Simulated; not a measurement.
**Geometry relaxation, with input and output: CH4ClFOSi (charge −1)**

The run: geometry relaxation of CH4ClFOSi, charge −1, multiplicity 2. Method and program: PBE0/def2-SVP, UKS.

The geometry comes from this level: PBE0-D4/def2-TZVP. Figures and captions count atoms from 1; the log counts them from 0 in places.

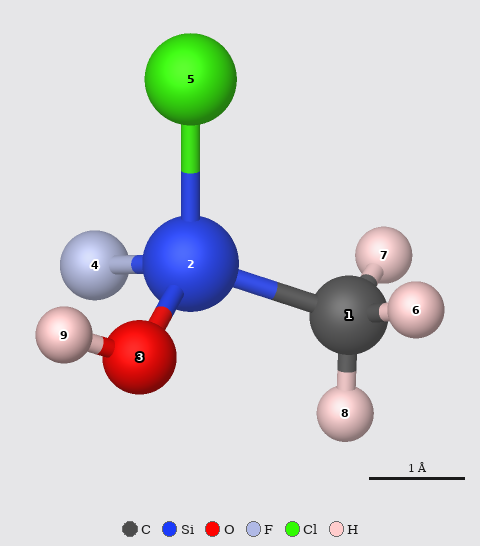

The input geometry (ball-and-stick view, seen at a tilt; atoms are numbered from 1 in the order of the input). Bond lengths as drawn: Cl–Si 2.05 Å, C–H 1.09 Å, C–Si 1.83 Å, F–Si 1.59 Å, H–O 0.96 Å and O–Si 1.62 Å.

Results in brief

- outcome: converged
- total energy: −964.519062 hartree
- basis functions: 98
- largest force: 0.008 eV/Å
- ⟨S²⟩: 0.752
- SCF solution under orbital rotations: stable
- hardware: 1 thread of Intel Xeon @ 2.50GHz (Skylake/Cascade Lake), 32 GiB of memory available, shared host
- wall time: 2.1 min
- peak memory: 0.31 GiB

The input
```yaml
basis:
  gaussian: {orbitals: def2-SVP}
crystal:
  periodic: [false, false, false]
  atoms:
    - {symbol: C, position_ang: [-1.142400, -0.178600, 0.512200]}
    - {symbol: Si, position_ang: [0.561300, 0.218400, -0.038000]}
    - {symbol: O, position_ang: [1.048100, -0.886600, -1.122500]}
    - {symbol: F, position_ang: [1.553300, 0.230300, 1.206200]}
    - {symbol: Cl, position_ang: [0.689400, 2.097500, -0.845100]}
    - {symbol: H, position_ang: [-1.833600, -0.141900, -0.331500]}
    - {symbol: H, position_ang: [-1.476300, 0.534700, 1.267700]}
    - {symbol: H, position_ang: [-1.171800, -1.182300, 0.942400]}
    - {symbol: H, position_ang: [1.860700, -0.738000, -1.608600]}
total_charge: -1
magnetization: {spin_polarized: true, initial_magnetization: 1}
hamiltonian: {xc: pbe0}
relax: {}
```

Run as:
```bash
dft run in.yaml --threads 1 --pin off --max-ram 3480MiB --events-out events.jsonl --progress --plain --runs-dir runs
```

What the program printed
```
The last accepted step is kept in runs//last_step.txt (removed where the run ends without a failure and the disk answers)
Functional definition: PBE0
  name "PBE0"
  parameter a = 0.25
  parameter kappa = 0.804
  parameter beta = 0.06672455060314922
  exchange = (1 - a)*pbe_x(kappa = kappa, mu = beta*pi^2/3) + a*exact_x
  correlation = pbe_c(beta = beta)
998 factors; integrals over basis functions are off by at most 3.5e-4 eV
mean field evaluation 1: about -26238.6356 eV, gradient 3.3e1 eV
mean field evaluation 2: about -26234.9045 eV, gradient 4.4e1 eV
mean field evaluation 4: about -26243.9539 eV, gradient 2.8e0 eV
mean field evaluation 8: about -26243.9989 eV, gradient 2.3e-1 eV
mean field evaluation 16: about -26243.9993 eV, gradient 3.9e-4 eV
mean field -26243.99930558 eV, -964.4491856584 hartree, gradient 2.3e-5 eV, S^2 0.751101; 2 other end points of the search recorded, 0 dependent functions left out
the calculation of the forces begins
reference -26243.99933446 eV, -964.4491867198 hartree; 30, 29 occupied and 68, 69 virtual orbitals, 998 factors
relax step   1: F+E_penalty+E_count = -26243.99930558 eV  Δ(F+E_penalty+E_count) = +0.000e0 eV  max|allowed force component| = 2.468e0 eV/Å  Δτ_max = 0.0000 Å  (45 SCF iters, accepted)
these checks for a lower state are left out or cut short: starts, cluster_reference, orbital_swaps, neighbouring_geometries, increment
998 factors; integrals over basis functions are off by at most 3.4e-4 eV
mean field evaluation 32: about -26244.4110 eV, gradient 2.6e-4 eV
mean field -26244.41095436 eV, -964.4643134720 hartree, gradient 1.1e-5 eV, S^2 0.751463; 0 other end points of the search recorded, 0 dependent functions left out
[... from here on the field's lines of each further geometry are left out, up to the last ...]
relax step   2: F+E_penalty+E_count = -26244.41095436 eV  Δ(F+E_penalty+E_count) = -4.116e-1 eV  max|allowed force component| = 1.391e0 eV/Å  Δτ_max = 0.1436 Å  (40 SCF iters, accepted)
relax step   3: F+E_penalty+E_count = -26244.63166287 eV  Δ(F+E_penalty+E_count) = -2.207e-1 eV  max|allowed force component| = 1.211e0 eV/Å  Δτ_max = 0.1961 Å  (40 SCF iters, accepted)
relax step   4: F+E_penalty+E_count = -26244.92160860 eV  Δ(F+E_penalty+E_count) = -2.899e-1 eV  max|allowed force component| = 2.867e0 eV/Å  Δτ_max = 0.1933 Å  (39 SCF iters, accepted)
relax step   5: F+E_penalty+E_count = -26245.53491002 eV  Δ(F+E_penalty+E_count) = -6.133e-1 eV  max|allowed force component| = 2.146e0 eV/Å  Δτ_max = 0.1946 Å  (34 SCF iters, accepted)
relax step   6: F+E_penalty+E_count = -26245.79370397 eV  Δ(F+E_penalty+E_count) = -2.588e-1 eV  max|allowed force component| = 1.907e0 eV/Å  Δτ_max = 0.1947 Å  (32 SCF iters, accepted)
relax step   7: F+E_penalty+E_count = -26245.85049179 eV  Δ(F+E_penalty+E_count) = -5.679e-2 eV  max|allowed force component| = 8.189e-1 eV/Å  Δτ_max = 0.1310 Å  (33 SCF iters, accepted)
relax step   8: F+E_penalty+E_count = -26245.88946919 eV  Δ(F+E_penalty+E_count) = -3.898e-2 eV  max|allowed force component| = 3.727e-1 eV/Å  Δτ_max = 0.0723 Å  (32 SCF iters, accepted)
relax step   9: F+E_penalty+E_count = -26245.89766201 eV  Δ(F+E_penalty+E_count) = -8.193e-3 eV  max|allowed force component| = 8.962e-2 eV/Å  Δτ_max = 0.0312 Å  (33 SCF iters, accepted)
relax step  10: F+E_penalty+E_count = -26245.89970071 eV  Δ(F+E_penalty+E_count) = -2.039e-3 eV  max|allowed force component| = 7.830e-2 eV/Å  Δτ_max = 0.0221 Å  (33 SCF iters, accepted)
relax step  11: F+E_penalty+E_count = -26245.90021864 eV  Δ(F+E_penalty+E_count) = -5.179e-4 eV  max|allowed force component| = 5.231e-2 eV/Å  Δτ_max = 0.0111 Å  (28 SCF iters, accepted)
relax step  12: F+E_penalty+E_count = -26245.89946337 eV  Δ(F+E_penalty+E_count) = +7.553e-4 eV  max|allowed force component| = 1.055e-1 eV/Å  Δτ_max = 0.0378 Å  (32 SCF iters, rejected (line search))
relax step  13: F+E_penalty+E_count = -26245.90059430 eV  Δ(F+E_penalty+E_count) = -3.757e-4 eV  max|allowed force component| = 3.082e-2 eV/Å  Δτ_max = 0.0189 Å  (32 SCF iters, accepted)
relax step  14: F+E_penalty+E_count = -26245.89953243 eV  Δ(F+E_penalty+E_count) = +1.062e-3 eV  max|allowed force component| = 1.940e-1 eV/Å  Δτ_max = 0.0140 Å  (33 SCF iters, rejected (line search))
the calculation of the forces begins
reference -26245.90072588 eV, -964.5190615655 hartree; 30, 29 occupied and 68, 69 virtual orbitals, 999 factors
relax step  15: F+E_penalty+E_count = -26245.90070168 eV  Δ(F+E_penalty+E_count) = -1.074e-4 eV  max|allowed force component| = 6.387e-3 eV/Å  Δτ_max = 0.0068 Å  (27 SCF iters, accepted)
999 factors; integrals over basis functions are off by at most 3.4e-4 eV
mean field evaluation 128: about -26245.8882 eV, gradient 6.9e-2 eV
```

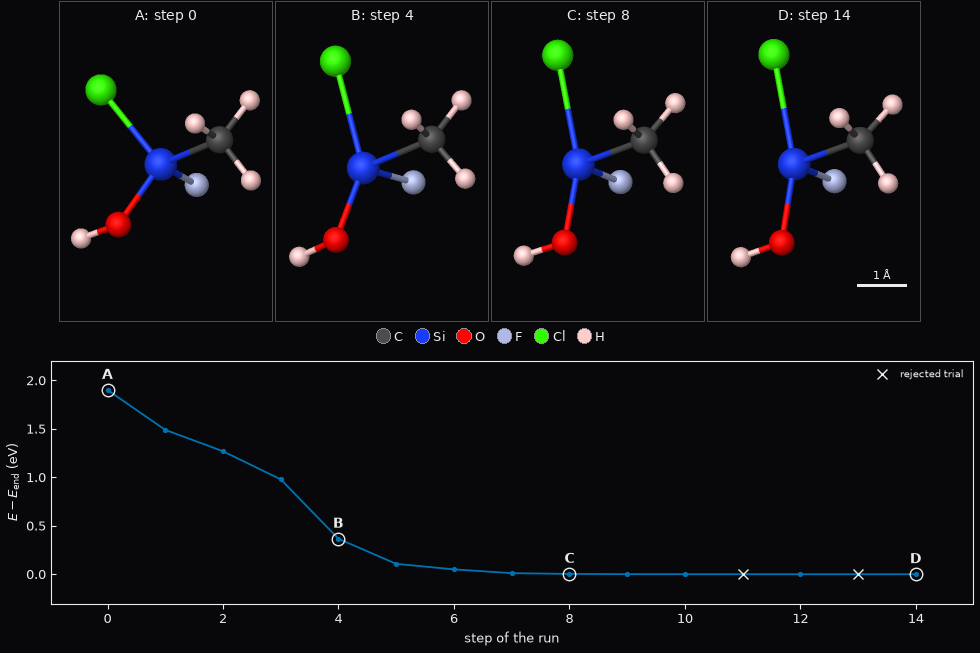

Frames of the relaxation (ball-and-stick view, seen at a tilt) above the curves, on which the letters mark them (the first geometry is step 0 here and step 1 in the log).

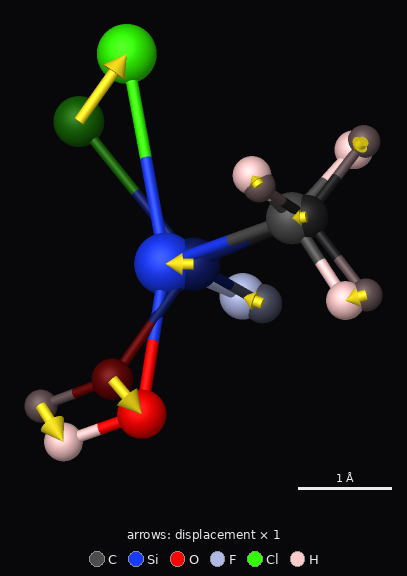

Start (faint) and end (solid) with the displacements as yellow arrows, at true length (ball-and-stick view, seen at a tilt). The two geometries are laid on each other by the best rigid fit. The atom that moves furthest after the best rigid fit is Cl5 (0.90 Å). By element the largest moves are Cl 0.90 Å, H 0.50 Å, O 0.50 Å, Si 0.30 Å, F 0.23 Å, C 0.16 Å. Distances before and after: Si2–Cl5 2.049 → 2.390 Å, Si2–O3 1.623 → 1.752 Å, Si2–F4 1.591 → 1.669 Å, C1–Si2 1.834 → 1.901 Å. Among the angles that change: O3–Si2–Cl5 110.0° → 160.8°, C1–Si2–Cl5 112.0° → 92.7°, C1–Si2–O3 109.4° → 97.0°. Over 14 geometry steps the energy falls by 1.901 eV. The largest force component goes from 2.5 to 0.0064 eV/Å. The line search rejected the trial steps at points 11, 13 (counted from 0) and went back. (Atoms are counted from 1 in the order of the input.)

```
mean field -26245.90070168 eV, -964.5190606764 hartree, gradient 2.5e-5 eV, S^2 0.752427; 1 other end points of the search recorded, 0 dependent functions left out
the calculation of the forces begins
reference -26245.90072588 eV, -964.5190615655 hartree; 30, 29 occupied and 68, 69 virtual orbitals, 999 factors
Total energy: -26245.90072588 eV, -964.5190615655 hartree
Atom 0 at    -1.054556    -0.148902     0.384854 Å, force    -0.002211     0.001863    -0.000341 eV/Å
Atom 1 at     0.656941     0.296122    -0.313739 Å, force    -0.006387    -0.000811     0.004885 eV/Å
Atom 2 at     1.077465    -1.306282    -0.885120 Å, force     0.005919     0.002091    -0.003207 eV/Å
Atom 3 at     1.625363     0.378870     1.042780 Å, force     0.005236    -0.001782     0.001154 eV/Å
Atom 4 at     0.173470     2.636734    -0.310903 Å, force    -0.000382     0.001188    -0.003598 eV/Å
Atom 5 at    -1.834427    -0.024160    -0.384120 Å, force     0.001251    -0.000654     0.000473 eV/Å
Atom 6 at    -1.301288     0.520830     1.222122 Å, force    -0.000293     0.000234     0.002249 eV/Å
Atom 7 at    -1.065364    -1.198130     0.725912 Å, force    -0.000025    -0.000401    -0.003702 eV/Å
Atom 8 at     1.811095    -1.201582    -1.498987 Å, force    -0.003107    -0.001727     0.002087 eV/Å
Dipole moment:     0.004392    -0.347053    -0.110563 e Å
```

Trajectory as extended XYZ (Å, eV, eV/Å), 15 frames, from step=1 to step=15
```
9
Properties=species:S:1:pos:R:3:forces:R:3 step=1 energy=-26243.99931
C    -1.1424   -0.1786    0.5122    0.0501   0.2741   0.0729
Si    0.5613    0.2184   -0.0380   -0.3538  -1.5857  -1.2212
O     1.0481   -0.8866   -1.1225   -2.2171  -1.1910   0.6541
F     1.5533    0.2303    1.2062    0.9569   0.3986   1.6930
Cl    0.6894    2.0975   -0.8451   -0.1297   1.4637  -0.2386
H    -1.8336   -0.1419   -0.3315   -0.3649  -0.0013  -0.5183
H    -1.4763    0.5347    1.2677   -0.4944   0.6284   0.7900
H    -1.1718   -1.1823    0.9424    0.0849  -0.4675   0.1578
H     1.8607   -0.7380   -1.6086    2.4680   0.4806  -1.3896
9
Properties=species:S:1:pos:R:3:forces:R:3 step=2 energy=-26244.41095
C    -1.1515   -0.1504    0.5192   -0.2766   0.1385   0.3440
Si    0.5808    0.1514   -0.0725    0.0543  -0.3632  -1.3295
O     1.0961   -0.9623   -1.1532   -1.2631  -0.8387   0.3006
F     1.5600    0.2427    1.2086    0.4064   0.2586   1.1139
Cl    0.5859    2.1682   -0.7750   -0.1527   0.4408   0.1088
H    -1.8495   -0.1174   -0.3364    0.0517  -0.0135   0.0100
H    -1.4930    0.5767    1.2921   -0.1551   0.0994   0.1592
H    -1.1861   -1.1644    0.9528   -0.0558  -0.0359  -0.0058
H     1.9460   -0.7910   -1.6526    1.3910   0.3140  -0.7012
9
Properties=species:S:1:pos:R:3:forces:R:3 step=3 energy=-26244.63166
C    -1.1456   -0.1159    0.5347   -0.1977  -0.2813   0.2611
Si    0.6062    0.0993   -0.1701    0.0251   1.2113  -0.0497
O     1.1475   -1.0685   -1.2053    0.5718  -0.8279  -0.4884
F     1.5102    0.2774    1.2105    0.0546  -0.3136   0.0710
Cl    0.4552    2.2450   -0.6506   -0.0905   0.3956  -0.0349
H    -1.8485   -0.0880   -0.3154   -0.0383   0.0507   0.0760
H    -1.4918    0.6166    1.3153    0.3392  -0.2375  -0.3819
H    -1.2117   -1.1334    0.9647   -0.1063   0.0090   0.0398
H     2.0673   -0.8790   -1.7010   -0.5579  -0.0062   0.5069
9
Properties=species:S:1:pos:R:3:forces:R:3 step=4 energy=-26244.92161
C    -1.1190   -0.1225    0.5177   -0.0936  -0.4748  -0.2100
Si    0.6258    0.1572   -0.2591    0.3156   1.8439   0.6204
O     1.1298   -1.1226   -1.2159    2.5312  -1.6248  -1.2722
F     1.4631    0.2549    1.2035    0.0406  -0.4171  -0.3216
Cl    0.3514    2.3935   -0.5833   -0.2727   0.7991   0.1152
H    -1.8625   -0.0767   -0.2971   -0.1011   0.0719   0.0953
H    -1.4157    0.6116    1.3097    0.4366  -0.2608  -0.4982
H    -1.1948   -1.1414    0.9482    0.0108   0.0542   0.0213
H     2.1105   -1.0005   -1.6411   -2.8674   0.0084   1.4497
9
Properties=species:S:1:pos:R:3:forces:R:3 step=5 energy=-26245.53491
C    -1.0784   -0.1339    0.4628    0.0149  -0.3035  -0.3233
Si    0.6759    0.2124   -0.3073   -0.0860   1.3022   0.8930
O     1.1185   -1.2037   -1.1507    1.8028  -1.0853  -0.7645
F     1.4682    0.2486    1.1891    0.1434  -0.3082  -0.4413
Cl    0.2384    2.5143   -0.4807   -0.1900   0.4888   0.0731
H    -1.8628   -0.0769   -0.3121   -0.0477   0.0494   0.0210
H    -1.3367    0.6077    1.2531    0.3644  -0.1619  -0.4295
H    -1.1603   -1.1409    0.9196    0.1438   0.0271  -0.0842
H     2.0258   -1.0740   -1.5909   -2.1456  -0.0085   1.0557
9
Properties=species:S:1:pos:R:3:forces:R:3 step=6 energy=-26245.79370
C    -1.0466   -0.1555    0.3819    0.0409   0.2353   0.2129
Si    0.7092    0.2773   -0.2825   -0.3757  -0.4443   0.0516
O     1.1019   -1.2761   -1.0119   -1.9042  -0.2288   1.5488
F     1.5515    0.2312    1.1671   -0.0133   0.0943  -0.1515
Cl    0.1587    2.6040   -0.4094    0.0203   0.0684   0.0943
H    -1.8681   -0.0838   -0.3535    0.1928  -0.0114  -0.0709
H    -1.2614    0.5962    1.1631   -0.0162  -0.0530  -0.0889
H    -1.0962   -1.1503    0.8638    0.1487  -0.0132  -0.1804
H     1.8397   -1.0895   -1.5357    1.9066   0.3528  -1.4158
9
Properties=species:S:1:pos:R:3:forces:R:3 step=7 energy=-26245.85049
C    -1.0342   -0.1570    0.3718   -0.0111   0.1377   0.0493
Si    0.6923    0.2955   -0.3238   -0.4169  -0.2037   0.8189
O     1.0488   -1.3204   -0.9296    0.7453   0.5280  -0.4237
F     1.5573    0.3545    1.1232    0.0012  -0.0980  -0.5199
Cl    0.1718    2.6692   -0.2994    0.0792  -0.2055  -0.0991
H    -1.8328   -0.0926   -0.3852    0.0107   0.0182  -0.0348
H    -1.2710    0.5651    1.1706   -0.0330  -0.0483  -0.0586
H    -1.0429   -1.1815    0.7941    0.1108   0.1232  -0.1210
H     1.7995   -1.1793   -1.5388   -0.4863  -0.2516   0.3889
9
Properties=species:S:1:pos:R:3:forces:R:3 step=8 energy=-26245.88947
C    -1.0581   -0.1507    0.3850    0.0227  -0.0558   0.1273
Si    0.6595    0.2904   -0.2930    0.1202  -0.0045  -0.1683
O     1.0593   -1.2970   -0.9248    0.3727   0.0687  -0.1437
F     1.6024    0.3527    1.0885   -0.0780  -0.0836  -0.0907
Cl    0.2136    2.6199   -0.3318   -0.0542   0.1068   0.0490
H    -1.8416   -0.0810   -0.3872    0.0440   0.0116  -0.0121
H    -1.3102    0.5549    1.1907   -0.0550  -0.0283   0.0117
H    -1.0456   -1.1839    0.7801   -0.0276   0.0814  -0.0347
H     1.8094   -1.1517   -1.5246   -0.3449  -0.0963   0.2615
9
Properties=species:S:1:pos:R:3:forces:R:3 step=9 energy=-26245.89766
C    -1.0536   -0.1442    0.3856    0.0083  -0.0703   0.0406
Si    0.6621    0.2907   -0.3054    0.0002  -0.0172  -0.0073
O     1.0678   -1.3058   -0.9140    0.0076   0.0896   0.0748
F     1.6078    0.3494    1.0709   -0.0044  -0.0226  -0.0529
Cl    0.1879    2.6270   -0.3157    0.0024   0.0462   0.0079
H    -1.8324   -0.0664   -0.3903    0.0061   0.0062  -0.0081
H    -1.3134    0.5515    1.1975   -0.0017  -0.0087  -0.0129
H    -1.0450   -1.1803    0.7686   -0.0251   0.0261  -0.0186
H     1.8074   -1.1683   -1.5144    0.0065  -0.0493  -0.0236
9
Properties=species:S:1:pos:R:3:forces:R:3 step=10 energy=-26245.89970
C    -1.0537   -0.1470    0.3861   -0.0043  -0.0305   0.0055
Si    0.6586    0.2949   -0.3096   -0.0064  -0.0288   0.0207
O     1.0700   -1.3070   -0.8971   -0.0014   0.0783   0.0301
F     1.6175    0.3617    1.0553    0.0082   0.0006  -0.0181
Cl    0.1894    2.6382   -0.3098   -0.0001  -0.0007   0.0015
H    -1.8291   -0.0579   -0.3920   -0.0085   0.0082  -0.0009
H    -1.3164    0.5388    1.2052    0.0001   0.0013  -0.0049
H    -1.0494   -1.1880    0.7536   -0.0079   0.0141  -0.0069
H     1.8018   -1.1802   -1.5088    0.0201  -0.0425  -0.0272
9
Properties=species:S:1:pos:R:3:forces:R:3 step=11 energy=-26245.90022
C    -1.0546   -0.1475    0.3859   -0.0032  -0.0303  -0.0016
Si    0.6575    0.2945   -0.3110    0.0004  -0.0112   0.0110
O     1.0752   -1.3077   -0.8912   -0.0122   0.0523   0.0286
F     1.6214    0.3703    1.0494    0.0072  -0.0096  -0.0083
Cl    0.1861    2.6355   -0.3069   -0.0033   0.0086  -0.0051
H    -1.8305   -0.0482   -0.3906   -0.0047   0.0071   0.0008
H    -1.3134    0.5341    1.2096    0.0009   0.0040   0.0000
H    -1.0560   -1.1908    0.7458   -0.0048   0.0061  -0.0034
H     1.8032   -1.1867   -1.5082    0.0196  -0.0270  -0.0219
9
Properties=species:S:1:pos:R:3:forces:R:3 step=12 energy=-26245.89946 accepted=F
C    -1.0565   -0.1532    0.3817    0.0056   0.0221  -0.0044
Si    0.6573    0.2945   -0.3092    0.0135   0.0353  -0.1055
O     1.0829   -1.3020   -0.8859    0.0033  -0.0721   0.0073
F     1.6241    0.3806    1.0476   -0.0142  -0.0128   0.0199
Cl    0.1720    2.6383   -0.3165   -0.0112  -0.0035   0.0146
H    -1.8444   -0.0154   -0.3778    0.0503  -0.0317  -0.0042
H    -1.2910    0.5171    1.2193   -0.0285   0.0406   0.0809
H    -1.0711   -1.2011    0.7259   -0.0087  -0.0085  -0.0254
H     1.8154   -1.2054   -1.5022   -0.0101   0.0306   0.0167
9
Properties=species:S:1:pos:R:3:forces:R:3 step=13 energy=-26245.90059
C    -1.0553   -0.1479    0.3860    0.0062  -0.0112  -0.0101
Si    0.6562    0.2965   -0.3134    0.0059  -0.0308   0.0028
O     1.0770   -1.3057   -0.8884   -0.0036   0.0190   0.0014
F     1.6248    0.3726    1.0436    0.0017   0.0123   0.0017
Cl    0.1762    2.6352   -0.3116   -0.0006   0.0113   0.0022
H    -1.8340   -0.0304   -0.3852   -0.0036   0.0037   0.0013
H    -1.3047    0.5252    1.2195   -0.0020   0.0024   0.0035
H    -1.0635   -1.1956    0.7320   -0.0003   0.0012  -0.0017
H     1.8121   -1.1961   -1.4997   -0.0037  -0.0080  -0.0011
9
Properties=species:S:1:pos:R:3:forces:R:3 step=14 energy=-26245.89953 accepted=F
C    -1.0555   -0.1493    0.3829   -0.0185   0.0016   0.0709
Si    0.6592    0.2903   -0.3065   -0.0530   0.1128  -0.1940
O     1.0806   -1.3073   -0.8826    0.0052  -0.0564   0.0207
F     1.6309    0.3849    1.0410    0.0429  -0.0310   0.1098
Cl    0.1706    2.6370   -0.3129   -0.0024  -0.0073   0.0038
H    -1.8381   -0.0176   -0.3825    0.0366  -0.0028  -0.0098
H    -1.3002    0.5177    1.2239    0.0061  -0.0144  -0.0079
H    -1.0692   -1.1996    0.7203   -0.0151  -0.0120   0.0015
H     1.8104   -1.2025   -1.5007   -0.0019   0.0094   0.0050
9
Properties=species:S:1:pos:R:3:forces:R:3 step=15 energy=-26245.90070
C    -1.0546   -0.1489    0.3849   -0.0022   0.0019  -0.0003
Si    0.6569    0.2961   -0.3137   -0.0064  -0.0008   0.0049
O     1.0775   -1.3063   -0.8851    0.0059   0.0021  -0.0032
F     1.6254    0.3789    1.0428    0.0052  -0.0018   0.0012
Cl    0.1735    2.6367   -0.3109   -0.0004   0.0012  -0.0036
H    -1.8344   -0.0242   -0.3841    0.0013  -0.0007   0.0005
H    -1.3013    0.5208    1.2221   -0.0003   0.0002   0.0022
H    -1.0654   -1.1981    0.7259    0.0000  -0.0004  -0.0037
H     1.8111   -1.2016   -1.4990   -0.0031  -0.0017   0.0021
```

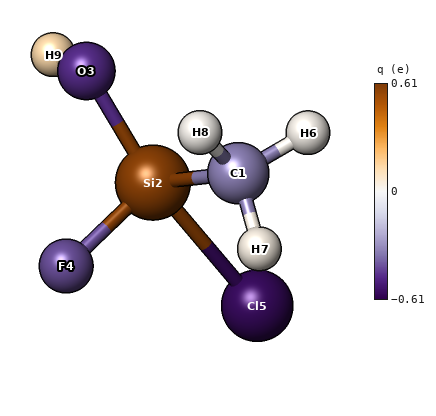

Mulliken charges, as the colour of each atom (ball-and-stick view, seen at a tilt; atoms are numbered from 1 in the order of the input). By element: C −0.33, Si +0.58, O −0.47, F −0.42, Cl −0.57 and H +0.02 to +0.14 e.
